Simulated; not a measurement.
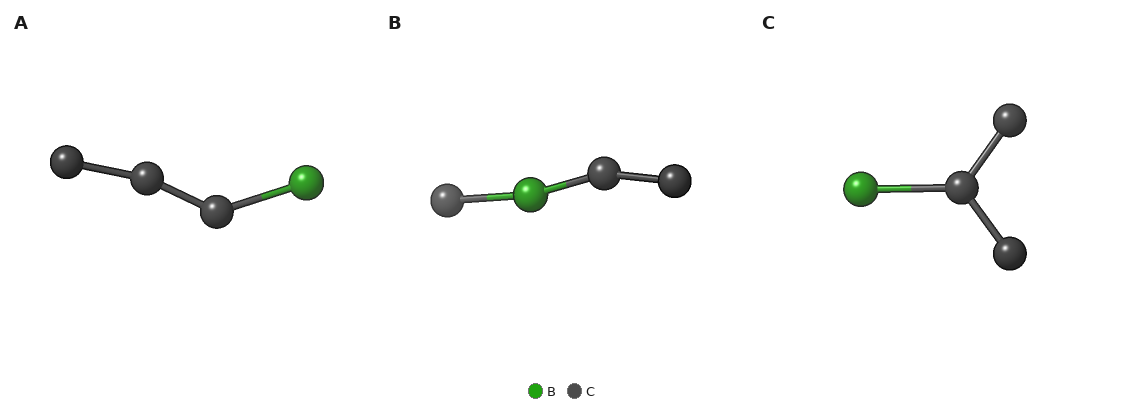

3 stationary structures of one formula. State: charge +1, singlet. Geometries: PBE-D4/def2-SVP. Electronic energies: PBE-D4/def2-SVP, without zero-point energy. No frequency run is at hand to confirm each as a minimum.

Rank them by energy, lowest first.

Answer. A is lowest; C lies 137.7 kJ/mol above it (C2v), B lies 139.5 kJ/mol above it.

Cost: 3 timed runs behind this (inputs of 4 atoms) took 3.1 to 6 s of wall time each, on 2 threads of Intel Xeon Platinum 8488C. The hosts were shared, so the times are rough. The program was a development build.
